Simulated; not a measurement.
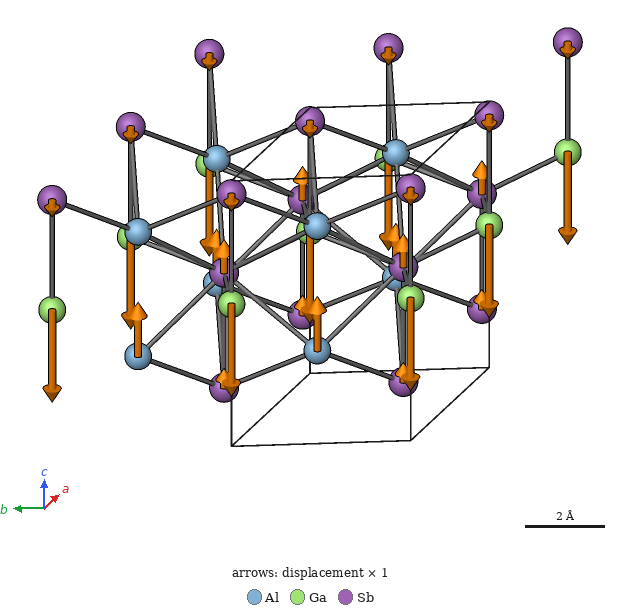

A relaxation of crystalline Al2GaSb3 (a generated structure, set up in P3m1) (coarse preliminary run). The starting structure is drawn; orange arrows show the displacements (the part carried along by the change of the cell is left out), at their true length.

A ball-and-stick model of the cell of the calculation, repeated 2 × 2 × 1 with one cell outlined, seen from a free direction.

All numbers below come from DFT PBE, scalar-relativistic, plane waves, PAW.

The input:
```yaml
crystal:
  lattice:
    - [4.5781296, 0.0, 0.0]
    - [-2.2890648, 3.96477654, 0.0]
    - [0.0, 0.0, 7.58371408]
  atoms:
    - { symbol: Al, position: [0.33333333, 0.66666667, 0.73048693] }
    - { symbol: Al, position: [0.33333333, 0.66666667, 0.26185635] }
    - { symbol: Ga, position: [0.0, 0.0, 0.53561807] }
    - { symbol: Sb, position: [0.66666667, 0.33333333, 0.47781441] }
    - { symbol: Sb, position: [0.66666667, 0.33333333, 0.04454629] }
    - { symbol: Sb, position: [0.0, 0.0, 0.94967699] }
basis:
  ecutwfc: 420
kpoints:
  mp_grid: { grid: [6, 6, 2] }
hamiltonian:
  xc: pbe
scf:
  occupations: { method: gaussian, width: 0.1 }
  lower_state_search: "off"
output:
  forces: true
  stress: true
  eigenvalues: true
relax:
  adjacent_minimum: "off"
  f_tol: 0.04
  max_steps: 70
  cell: { stress_tol: 0.4 }
```

Run as
```bash
dft run input.yaml --threads 1 --pin off --max-ram 2560MiB --backend cpu --events-out ev --progress --plain --runs-dir out
```

Atoms of which element are displaced furthest, and by how much?

Gallium: up to 2.66 Å, against 1.57 Å for aluminium.

What did the optimiser do to the structure, and how much energy did it gain?

Over 31 accepted moves (37 points after the start) the energy falls by 2.410 eV per cell of the calculation. Largest force component: 1.4 eV/Å at the start, 0.0083 eV/Å at the end. The pressure goes from 8.98 to 0.03 GPa. The line search rejected the trial steps at points 17, 24, 32, 35 of the run, counted from 0. The SCF was repeated twice at an unchanged geometry on a basis and grid sized afresh for the cell, which shifted the energy by 38.5 meV per cell of the calculation at most. Ga3 moves most relative to the cell: 2.66 Å along −c. By element the largest moves are Ga 2.66 Å, Al 1.57 Å, Sb 0.97 Å. Cell: a = b 4.578 → 4.149 Å (−9.4 %), c 7.584 → 9.914 Å (+30.7 %). Volume +7.4 %. Near-neighbour distances that change, for instance: Ga3–Sb6 3.140 → 6.261 Å, Ga3–Sb5 4.567 → 2.903 Å, Sb4–Sb5 3.286 → 4.695 Å, Ga3–Sb4 2.679 → 3.882 Å. Near contacts open: Ga3–Sb4 (2.68 → 3.88 Å), Ga3–Sb6 (3.14 → 6.26 Å), Sb4–Sb5 (3.29 → 4.70 Å). Among the angles between lasting bonds that change: Sb5–Sb6–Sb5 113.4° → 83.1°, Al1–Sb6–Sb5 74.4° → 92.4°, Al1–Sb6–Sb5 163.1° → 174.0°. The space group stays P3m1 (No. 156). Cost: 4.5 min on 1 thread of Arm Neoverse V2 (shared host), peak memory 0.4 GiB.

Limits of the set-up: the k-point mesh may be coarse for a cell with partly filled bands.
